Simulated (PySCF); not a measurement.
**Property calculation of InCl$_{2}$O (part 2 of 2)**

The same run, continued: InCl$_{2}$O, multiplicity 2, SMILES [O][In]([Cl])[Cl]; PBE0/def2-TZVPPD, UKS, core potentials def2-svp (PySCF 2.14.0). The geometry comes from this level: PBE0-D4/def2-TZVP.

Geometry of the input (Å):
```
O  0.6063  1.0140  1.6676
In 0.0317  0.0160  0.0454
Cl 0.7416  -2.1450  -0.2482
Cl -1.3241  1.0547  -1.4852
```

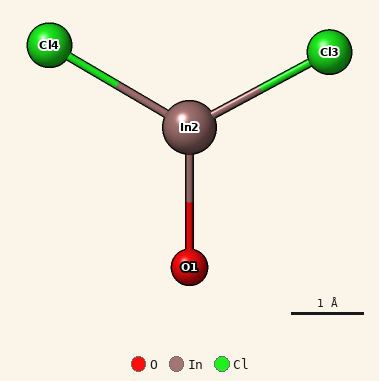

Fig. 1: The input geometry (ball-and-stick view, seen at a tilt; atoms are numbered from 1 in the order of the input). Sticks mark near contacts.

Output, continued:
```
MO #174 energy= 6.71290736331707   | 6.75655830765129   occ= 0 | 0
MO #175 energy= 8.15132437819942   | 8.15133109028941   occ= 0 | 0
MO #176 energy= 8.15594839071844   | 8.15595062397863   occ= 0 | 0
MO #177 energy= 8.15600794789722   | 8.15601817847444   occ= 0 | 0
MO #178 energy= 8.15993077628338   | 8.15993971204309   occ= 0 | 0
MO #179 energy= 8.18585162393314   | 8.18588001269201   occ= 0 | 0
MO #180 energy= 8.19289145942289   | 8.19292084423216   occ= 0 | 0
MO #181 energy= 8.19580666491869   | 8.19584698558159   occ= 0 | 0
MO #182 energy= 8.22666593256291   | 8.22682361415871   occ= 0 | 0
MO #183 energy= 8.27282507712485   | 8.27287139927823   occ= 0 | 0
MO #184 energy= 8.2816810453954    | 8.28174825777291   occ= 0 | 0
MO #185 energy= 10.802658147415    | 10.8026553212937   occ= 0 | 0
MO #186 energy= 10.8151698325928   | 10.8151712558697   occ= 0 | 0
MO #187 energy= 10.857331097128    | 10.857364522684    occ= 0 | 0
MO #188 energy= 10.8631048279679   | 10.863174005697    occ= 0 | 0
MO #189 energy= 11.0689594612412   | 11.069048899902    occ= 0 | 0
MO #190 energy= 11.1189201557891   | 11.1190130595511   occ= 0 | 0
MO #191 energy= 25.3288560488251   | 25.3288849301085   occ= 0 | 0
MO #192 energy= 25.5043938901498   | 25.5044267259712   occ= 0 | 0
MO #193 energy= 38.1773199657926   | 38.1774483592252   occ= 0 | 0
MO #194 energy= 38.7556981414942   | 38.755592964358    occ= 0 | 0
MO #195 energy= 39.1081082161712   | 39.1084667757798   occ= 0 | 0
MO #196 energy= 39.2107781504148   | 39.2109405503186   occ= 0 | 0
MO #197 energy= 43.4549486108405   | 43.4809794000743   occ= 0 | 0
MO #198 energy= 125.301674622156   | 125.301784335972   occ= 0 | 0

To work with the spin densities directly, `use mulliken_meta_spin()` only printing them here.

 ** Mulliken spin pop alpha/beta on meta-lowdin orthogonal AOs **
 ** Mulliken Spin Density (per AO)  **
spin_pop of  0 O 1s       -0.00001
spin_pop of  0 O 2s        0.00339
spin_pop of  0 O 3s       -0.00030
spin_pop of  0 O 4s       -0.00002
spin_pop of  0 O 5s       -0.00010
spin_pop of  0 O 6s       -0.00006
spin_pop of  0 O 2px       0.26965
spin_pop of  0 O 2py       0.63394
spin_pop of  0 O 2pz       0.11752
spin_pop of  0 O 3px      -0.00212
spin_pop of  0 O 3py      -0.00096
spin_pop of  0 O 3pz      -0.00121
spin_pop of  0 O 4px      -0.00003
spin_pop of  0 O 4py      -0.00002
spin_pop of  0 O 4pz      -0.00010
spin_pop of  0 O 5px      -0.00002
spin_pop of  0 O 5py      -0.00003
spin_pop of  0 O 5pz      -0.00016
spin_pop of  0 O 3dxy      0.00006
spin_pop of  0 O 3dyz      0.00018
spin_pop of  0 O 3dz^2     0.00007
spin_pop of  0 O 3dxz      0.00022
spin_pop of  0 O 3dx2-y2    0.00026
spin_pop of  0 O 4dxy     -0.00005
spin_pop of  0 O 4dyz      0.00004
spin_pop of  0 O 4dz^2    -0.00008
spin_pop of  0 O 4dxz     -0.00003
spin_pop of  0 O 4dx2-y2    0.00003
spin_pop of  0 O 5dxy     -0.00005
spin_pop of  0 O 5dyz     -0.00003
spin_pop of  0 O 5dz^2    -0.00010
spin_pop of  0 O 5dxz     -0.00007
spin_pop of  0 O 5dx2-y2   -0.00002
spin_pop of  0 O 4f-3      0.00002
spin_pop of  0 O 4f-2      0.00000
spin_pop of  0 O 4f-1     -0.00003
spin_pop of  0 O 4f+0     -0.00001
spin_pop of  0 O 4f+1      0.00001
spin_pop of  0 O 4f+2      0.00001
spin_pop of  0 O 4f+3      0.00002
spin_pop of  1 In 4s       -0.00002
spin_pop of  1 In 5s       -0.01816
spin_pop of  1 In 6s       -0.00022
spin_pop of  1 In 7s       -0.00001
spin_pop of  1 In 8s        0.00001
spin_pop of  1 In 9s       -0.00001
spin_pop of  1 In 10s       -0.00002
spin_pop of  1 In 4px       0.00001
spin_pop of  1 In 4py      -0.00007
spin_pop of  1 In 4pz      -0.00006
spin_pop of  1 In 5px      -0.00091
spin_pop of  1 In 5py       0.00000
spin_pop of  1 In 5pz       0.00001
spin_pop of  1 In 6px      -0.00024
spin_pop of  1 In 6py      -0.00267
spin_pop of  1 In 6pz      -0.00150
spin_pop of  1 In 7px      -0.00171
spin_pop of  1 In 7py      -0.00050
spin_pop of  1 In 7pz      -0.00061
spin_pop of  1 In 8px      -0.00081
spin_pop of  1 In 8py      -0.00002
spin_pop of  1 In 8pz      -0.00000
spin_pop of  1 In 4dxy      0.00394
spin_pop of  1 In 4dyz      0.00272
spin_pop of  1 In 4dz^2     0.00356
spin_pop of  1 In 4dxz      0.00354
spin_pop of  1 In 4dx2-y2   -0.00004
spin_pop of  1 In 5dxy     -0.00007
spin_pop of  1 In 5dyz     -0.00011
spin_pop of  1 In 5dz^2    -0.00009
spin_pop of  1 In 5dxz     -0.00011
spin_pop of  1 In 5dx2-y2   -0.00012
spin_pop of  1 In 6dxy     -0.00035
spin_pop of  1 In 6dyz     -0.00040
spin_pop of  1 In 6dz^2    -0.00043
spin_pop of  1 In 6dxz     -0.00043
spin_pop of  1 In 6dx2-y2   -0.00010
spin_pop of  1 In 7dxy      0.00009
spin_pop of  1 In 7dyz     -0.00019
spin_pop of  1 In 7dz^2    -0.00000
spin_pop of  1 In 7dxz      0.00016
spin_pop of  1 In 7dx2-y2    0.00001
spin_pop of  1 In 4f-3      0.00001
spin_pop of  1 In 4f-2     -0.00000
spin_pop of  1 In 4f-1      0.00000
spin_pop of  1 In 4f+0      0.00002
spin_pop of  1 In 4f+1      0.00003
spin_pop of  1 In 4f+2      0.00006
spin_pop of  1 In 4f+3      0.00001
spin_pop of  1 In 5f-3     -0.00002
spin_pop of  1 In 5f-2     -0.00001
spin_pop of  1 In 5f-1      0.00000
spin_pop of  1 In 5f+0      0.00005
spin_pop of  1 In 5f+1      0.00007
spin_pop of  1 In 5f+2      0.00021
spin_pop of  1 In 5f+3      0.00002
spin_pop of  2 Cl 1s        0.00000
spin_pop of  2 Cl 2s        0.00000
spin_pop of  2 Cl 3s       -0.00032
spin_pop of  2 Cl 4s       -0.00038
spin_pop of  2 Cl 5s       -0.00002
spin_pop of  2 Cl 6s       -0.00000
spin_pop of  2 Cl 2px      -0.00000
spin_pop of  2 Cl 2py       0.00000
spin_pop of  2 Cl 2pz       0.00000
spin_pop of  2 Cl 3px      -0.00017
spin_pop of  2 Cl 3py      -0.00033
spin_pop of  2 Cl 3pz       0.00055
spin_pop of  2 Cl 4px      -0.00015
spin_pop of  2 Cl 4py      -0.00021
spin_pop of  2 Cl 4pz      -0.00009
spin_pop of  2 Cl 5px      -0.00003
spin_pop of  2 Cl 5py      -0.00001
spin_pop of  2 Cl 5pz      -0.00001
spin_pop of  2 Cl 6px      -0.00001
spin_pop of  2 Cl 6py      -0.00003
spin_pop of  2 Cl 6pz      -0.00000
spin_pop of  2 Cl 7px      -0.00001
spin_pop of  2 Cl 7py      -0.00001
spin_pop of  2 Cl 7pz      -0.00000
spin_pop of  2 Cl 3dxy     -0.00006
spin_pop of  2 Cl 3dyz     -0.00011
spin_pop of  2 Cl 3dz^2    -0.00001
spin_pop of  2 Cl 3dxz     -0.00001
spin_pop of  2 Cl 3dx2-y2   -0.00002
spin_pop of  2 Cl 4dxy     -0.00011
spin_pop of  2 Cl 4dyz     -0.00016
spin_pop of  2 Cl 4dz^2    -0.00001
spin_pop of  2 Cl 4dxz     -0.00002
spin_pop of  2 Cl 4dx2-y2   -0.00005
spin_pop of  2 Cl 5dxy     -0.00009
spin_pop of  2 Cl 5dyz     -0.00012
spin_pop of  2 Cl 5dz^2    -0.00000
spin_pop of  2 Cl 5dxz     -0.00002
spin_pop of  2 Cl 5dx2-y2   -0.00007
spin_pop of  2 Cl 6dxy     -0.00003
spin_pop of  2 Cl 6dyz     -0.00004
spin_pop of  2 Cl 6dz^2    -0.00000
spin_pop of  2 Cl 6dxz     -0.00001
spin_pop of  2 Cl 6dx2-y2   -0.00003
spin_pop of  2 Cl 4f-3     -0.00000
spin_pop of  2 Cl 4f-2     -0.00000
spin_pop of  2 Cl 4f-1      0.00000
spin_pop of  2 Cl 4f+0     -0.00000
spin_pop of  2 Cl 4f+1      0.00000
spin_pop of  2 Cl 4f+2     -0.00000
spin_pop of  2 Cl 4f+3      0.00001
spin_pop of  3 Cl 1s        0.00000
spin_pop of  3 Cl 2s        0.00000
spin_pop of  3 Cl 3s       -0.00032
spin_pop of  3 Cl 4s       -0.00037
spin_pop of  3 Cl 5s       -0.00002
spin_pop of  3 Cl 6s       -0.00000
spin_pop of  3 Cl 2px       0.00000
spin_pop of  3 Cl 2py       0.00000
spin_pop of  3 Cl 2pz       0.00000
spin_pop of  3 Cl 3px      -0.00023
spin_pop of  3 Cl 3py      -0.00017
spin_pop of  3 Cl 3pz       0.00045
spin_pop of  3 Cl 4px      -0.00017
spin_pop of  3 Cl 4py      -0.00019
spin_pop of  3 Cl 4pz      -0.00010
spin_pop of  3 Cl 5px      -0.00003
spin_pop of  3 Cl 5py      -0.00001
spin_pop of  3 Cl 5pz      -0.00001
spin_pop of  3 Cl 6px      -0.00002
spin_pop of  3 Cl 6py      -0.00001
spin_pop of  3 Cl 6pz      -0.00001
spin_pop of  3 Cl 7px      -0.00001
spin_pop of  3 Cl 7py      -0.00001
spin_pop of  3 Cl 7pz      -0.00001
spin_pop of  3 Cl 3dxy     -0.00003
spin_pop of  3 Cl 3dyz     -0.00003
spin_pop of  3 Cl 3dz^2    -0.00009
spin_pop of  3 Cl 3dxz     -0.00002
spin_pop of  3 Cl 3dx2-y2   -0.00004
spin_pop of  3 Cl 4dxy     -0.00005
spin_pop of  3 Cl 4dyz     -0.00005
spin_pop of  3 Cl 4dz^2    -0.00014
spin_pop of  3 Cl 4dxz     -0.00003
spin_pop of  3 Cl 4dx2-y2   -0.00008
spin_pop of  3 Cl 5dxy     -0.00001
spin_pop of  3 Cl 5dyz     -0.00002
spin_pop of  3 Cl 5dz^2    -0.00013
spin_pop of  3 Cl 5dxz     -0.00005
spin_pop of  3 Cl 5dx2-y2   -0.00008
spin_pop of  3 Cl 6dxy     -0.00000
spin_pop of  3 Cl 6dyz     -0.00001
spin_pop of  3 Cl 6dz^2    -0.00005
spin_pop of  3 Cl 6dxz     -0.00002
spin_pop of  3 Cl 6dx2-y2   -0.00003
spin_pop of  3 Cl 4f-3      0.00000
spin_pop of  3 Cl 4f-2      0.00001
spin_pop of  3 Cl 4f-1     -0.00000
spin_pop of  3 Cl 4f+0      0.00000
spin_pop of  3 Cl 4f+1     -0.00000
spin_pop of  3 Cl 4f+2     -0.00000
spin_pop of  3 Cl 4f+3      0.00000
 ** Mulliken Spin Density (per atom)  **
spin density of  0 O =      1.01983
spin density of  1 In =     -0.01543
spin density of  2 Cl =     -0.00220
spin density of  3 Cl =     -0.00220
 ** Mulliken pop alpha/beta on meta-lowdin orthogonal AOs **
 ** Mulliken pop       alpha | beta **
pop of  0 O 1s        0.99998 | 0.99998
pop of  0 O 2s        0.98749 | 0.98411
pop of  0 O 3s        0.01473 | 0.01503
pop of  0 O 4s        0.00513 | 0.00515
pop of  0 O 5s        0.00202 | 0.00212
pop of  0 O 6s        0.00044 | 0.00050
pop of  0 O 2px       0.97608 | 0.70644
pop of  0 O 2py       0.96364 | 0.32971
pop of  0 O 2pz       0.91284 | 0.79532
pop of  0 O 3px       0.00519 | 0.00731
pop of  0 O 3py       0.00629 | 0.00725
pop of  0 O 3pz       0.00996 | 0.01117
pop of  0 O 4px       0.00110 | 0.00112
pop of  0 O 4py       0.00277 | 0.00279
pop of  0 O 4pz       0.00878 | 0.00887
pop of  0 O 5px       0.00064 | 0.00066
pop of  0 O 5py       0.00104 | 0.00106
pop of  0 O 5pz       0.00303 | 0.00318
pop of  0 O 3dxy      0.00236 | 0.00230
pop of  0 O 3dyz      0.00713 | 0.00696
pop of  0 O 3dz^2     0.00520 | 0.00513
pop of  0 O 3dxz      0.00477 | 0.00454
pop of  0 O 3dx2-y2    0.00209 | 0.00182
pop of  0 O 4dxy      0.00225 | 0.00230
pop of  0 O 4dyz      0.00531 | 0.00527
pop of  0 O 4dz^2     0.00436 | 0.00444
pop of  0 O 4dxz      0.00430 | 0.00433
pop of  0 O 4dx2-y2    0.00249 | 0.00246
pop of  0 O 5dxy      0.00134 | 0.00140
pop of  0 O 5dyz      0.00351 | 0.00354
pop of  0 O 5dz^2     0.00280 | 0.00290
pop of  0 O 5dxz      0.00210 | 0.00217
pop of  0 O 5dx2-y2    0.00142 | 0.00144
pop of  0 O 4f-3      0.00008 | 0.00006
pop of  0 O 4f-2      0.00028 | 0.00028
pop of  0 O 4f-1      0.00029 | 0.00033
pop of  0 O 4f+0      0.00025 | 0.00026
pop of  0 O 4f+1      0.00024 | 0.00023
pop of  0 O 4f+2      0.00028 | 0.00027
pop of  0 O 4f+3      0.00008 | 0.00006
pop of  1 In 4s        0.90395 | 0.90397
pop of  1 In 5s        0.39788 | 0.41604
pop of  1 In 6s        0.00746 | 0.00767
pop of  1 In 7s        0.00323 | 0.00324
pop of  1 In 8s        0.00232 | 0.00231
pop of  1 In 9s        0.01206 | 0.01207
pop of  1 In 10s        0.01487 | 0.01489
pop of  1 In 4px       0.00366 | 0.00365
pop of  1 In 4py       0.12752 | 0.12758
pop of  1 In 4pz       0.12848 | 0.12855
pop of  1 In 5px       0.87705 | 0.87796
pop of  1 In 5py       0.87316 | 0.87316
pop of  1 In 5pz       0.87264 | 0.87263
pop of  1 In 6px       0.04243 | 0.04266
pop of  1 In 6py       0.01471 | 0.01738
pop of  1 In 6pz       0.01346 | 0.01495
pop of  1 In 7px       0.02150 | 0.02322
pop of  1 In 7py       0.00817 | 0.00867
pop of  1 In 7pz       0.01232 | 0.01293
pop of  1 In 8px       0.05789 | 0.05870
pop of  1 In 8py       0.00060 | 0.00062
pop of  1 In 8pz       0.00084 | 0.00084
pop of  1 In 4dxy      0.68825 | 0.68431
pop of  1 In 4dyz      0.68494 | 0.68222
pop of  1 In 4dz^2     0.67936 | 0.67580
pop of  1 In 4dxz      0.67867 | 0.67513
pop of  1 In 4dx2-y2    0.99892 | 0.99896
pop of  1 In 5dxy      0.10509 | 0.10516
pop of  1 In 5dyz      0.11078 | 0.11089
pop of  1 In 5dz^2     0.11055 | 0.11064
pop of  1 In 5dxz      0.11306 | 0.11318
pop of  1 In 5dx2-y2    0.00235 | 0.00247
pop of  1 In 6dxy      0.14325 | 0.14360
pop of  1 In 6dyz      0.14965 | 0.15005
pop of  1 In 6dz^2     0.14415 | 0.14457
pop of  1 In 6dxz      0.15182 | 0.15225
pop of  1 In 6dx2-y2    0.00087 | 0.00097
pop of  1 In 7dxy      0.02557 | 0.02548
pop of  1 In 7dyz      0.02549 | 0.02568
pop of  1 In 7dz^2     0.02432 | 0.02432
pop of  1 In 7dxz      0.02441 | 0.02425
pop of  1 In 7dx2-y2    0.00033 | 0.00032
pop of  1 In 4f-3      0.00015 | 0.00014
pop of  1 In 4f-2      0.00022 | 0.00022
pop of  1 In 4f-1      0.00027 | 0.00026
pop of  1 In 4f+0      0.00022 | 0.00020
pop of  1 In 4f+1      0.00021 | 0.00018
pop of  1 In 4f+2      0.00022 | 0.00016
pop of  1 In 4f+3      0.00016 | 0.00015
pop of  1 In 5f-3      0.00085 | 0.00086
pop of  1 In 5f-2      0.00167 | 0.00168
pop of  1 In 5f-1      0.00235 | 0.00235
pop of  1 In 5f+0      0.00093 | 0.00088
pop of  1 In 5f+1      0.00057 | 0.00050
pop of  1 In 5f+2      0.00086 | 0.00065
pop of  1 In 5f+3      0.00082 | 0.00080
pop of  2 Cl 1s        0.99999 | 0.99999
pop of  2 Cl 2s        0.99985 | 0.99985
pop of  2 Cl 3s        0.98445 | 0.98477
pop of  2 Cl 4s        0.01076 | 0.01115
pop of  2 Cl 5s        0.00254 | 0.00256
pop of  2 Cl 6s        0.00104 | 0.00104
pop of  2 Cl 2px       0.99997 | 0.99997
pop of  2 Cl 2py       0.99996 | 0.99996
pop of  2 Cl 2pz       0.99997 | 0.99997
pop of  2 Cl 3px       0.97322 | 0.97339
pop of  2 Cl 3py       0.85847 | 0.85881
pop of  2 Cl 3pz       0.98885 | 0.98830
pop of  2 Cl 4px       0.00213 | 0.00228
pop of  2 Cl 4py       0.00811 | 0.00832
pop of  2 Cl 4pz       0.00276 | 0.00286
pop of  2 Cl 5px       0.00050 | 0.00053
pop of  2 Cl 5py       0.00446 | 0.00447
pop of  2 Cl 5pz       0.00089 | 0.00090
pop of  2 Cl 6px       0.00014 | 0.00015
pop of  2 Cl 6py       0.00069 | 0.00072
pop of  2 Cl 6pz       0.00043 | 0.00043
pop of  2 Cl 7px       0.00007 | 0.00008
pop of  2 Cl 7py       0.00055 | 0.00057
pop of  2 Cl 7pz       0.00015 | 0.00016
pop of  2 Cl 3dxy      0.00713 | 0.00719
pop of  2 Cl 3dyz      0.00494 | 0.00506
pop of  2 Cl 3dz^2     0.00322 | 0.00323
pop of  2 Cl 3dxz      0.00066 | 0.00067
pop of  2 Cl 3dx2-y2    0.00550 | 0.00553
pop of  2 Cl 4dxy      0.00308 | 0.00319
pop of  2 Cl 4dyz      0.00391 | 0.00407
pop of  2 Cl 4dz^2     0.00109 | 0.00111
pop of  2 Cl 4dxz      0.00055 | 0.00057
pop of  2 Cl 4dx2-y2    0.00165 | 0.00170
pop of  2 Cl 5dxy      0.00182 | 0.00191
pop of  2 Cl 5dyz      0.00094 | 0.00106
pop of  2 Cl 5dz^2     0.00114 | 0.00114
pop of  2 Cl 5dxz      0.00024 | 0.00027
pop of  2 Cl 5dx2-y2    0.00242 | 0.00249
pop of  2 Cl 6dxy      0.00057 | 0.00060
pop of  2 Cl 6dyz      0.00032 | 0.00036
pop of  2 Cl 6dz^2     0.00033 | 0.00033
pop of  2 Cl 6dxz      0.00008 | 0.00009
pop of  2 Cl 6dx2-y2    0.00069 | 0.00072
pop of  2 Cl 4f-3      0.00030 | 0.00030
pop of  2 Cl 4f-2      0.00045 | 0.00045
pop of  2 Cl 4f-1      0.00082 | 0.00082
pop of  2 Cl 4f+0      0.00061 | 0.00061
pop of  2 Cl 4f+1      0.00018 | 0.00018
pop of  2 Cl 4f+2      0.00066 | 0.00066
pop of  2 Cl 4f+3      0.00164 | 0.00163
pop of  3 Cl 1s        0.99999 | 0.99999
pop of  3 Cl 2s        0.99985 | 0.99985
pop of  3 Cl 3s        0.98451 | 0.98483
pop of  3 Cl 4s        0.01134 | 0.01171
pop of  3 Cl 5s        0.00265 | 0.00267
pop of  3 Cl 6s        0.00106 | 0.00106
pop of  3 Cl 2px       0.99997 | 0.99996
pop of  3 Cl 2py       0.99997 | 0.99997
pop of  3 Cl 2pz       0.99996 | 0.99996
pop of  3 Cl 3px       0.93562 | 0.93586
pop of  3 Cl 3py       0.96085 | 0.96102
pop of  3 Cl 3pz       0.92428 | 0.92383
pop of  3 Cl 4px       0.00457 | 0.00474
pop of  3 Cl 4py       0.00333 | 0.00352
pop of  3 Cl 4pz       0.00503 | 0.00513
pop of  3 Cl 5px       0.00194 | 0.00197
pop of  3 Cl 5py       0.00105 | 0.00106
pop of  3 Cl 5pz       0.00360 | 0.00360
pop of  3 Cl 6px       0.00038 | 0.00039
pop of  3 Cl 6py       0.00027 | 0.00028
pop of  3 Cl 6pz       0.00096 | 0.00097
pop of  3 Cl 7px       0.00025 | 0.00025
pop of  3 Cl 7py       0.00017 | 0.00018
pop of  3 Cl 7pz       0.00048 | 0.00049
pop of  3 Cl 3dxy      0.00491 | 0.00494
pop of  3 Cl 3dyz      0.00568 | 0.00571
pop of  3 Cl 3dz^2     0.00346 | 0.00355
pop of  3 Cl 3dxz      0.00727 | 0.00729
pop of  3 Cl 3dx2-y2    0.00298 | 0.00302
pop of  3 Cl 4dxy      0.00250 | 0.00255
pop of  3 Cl 4dyz      0.00250 | 0.00255
pop of  3 Cl 4dz^2     0.00248 | 0.00262
pop of  3 Cl 4dxz      0.00281 | 0.00284
pop of  3 Cl 4dx2-y2    0.00227 | 0.00236
pop of  3 Cl 5dxy      0.00148 | 0.00149
pop of  3 Cl 5dyz      0.00161 | 0.00163
pop of  3 Cl 5dz^2     0.00083 | 0.00096
pop of  3 Cl 5dxz      0.00223 | 0.00228
pop of  3 Cl 5dx2-y2    0.00063 | 0.00071
pop of  3 Cl 6dxy      0.00044 | 0.00045
pop of  3 Cl 6dyz      0.00047 | 0.00048
pop of  3 Cl 6dz^2     0.00029 | 0.00033
pop of  3 Cl 6dxz      0.00063 | 0.00065
pop of  3 Cl 6dx2-y2    0.00021 | 0.00025
pop of  3 Cl 4f-3      0.00057 | 0.00057
pop of  3 Cl 4f-2      0.00159 | 0.00158
pop of  3 Cl 4f-1      0.00059 | 0.00059
pop of  3 Cl 4f+0      0.00076 | 0.00076
pop of  3 Cl 4f+1      0.00071 | 0.00071
pop of  3 Cl 4f+2      0.00100 | 0.00100
pop of  3 Cl 4f+3      0.00051 | 0.00051
In total            32.00000 | 31.00000
 ** Mulliken atomic charges   ( Nelec_alpha | Nelec_beta ) **
charge of  0O =     -0.88831  (     4.95407      3.93424 )
charge of  1In =      2.44950  (     9.26754      9.28296 )
charge of  2Cl =     -0.77205  (     8.88492      8.88713 )
charge of  3Cl =     -0.78914  (     8.89347      8.89567 )
Dipole moment(X, Y, Z, Debye): -0.07966, -0.13734, -0.22363
Traceless quadrupole moment (Debye*A):
```

Results in brief:

| quantity | value |
| --- | --- |
| outcome | converged |
| total energy | −1185.472303 hartree |
| basis functions | 198 |
| ⟨S²⟩ | 0.756 |
| dipole moment | 0.27 D |
| hardware | 1 thread of Arm Neoverse V1, 24 GiB of memory available, shared host |
| wall time | 1.9 min |
| peak memory | 1.8 GiB |

Remarks:

Also noted for this run: the logged alpha LUMO, the gap or both are in doubt.
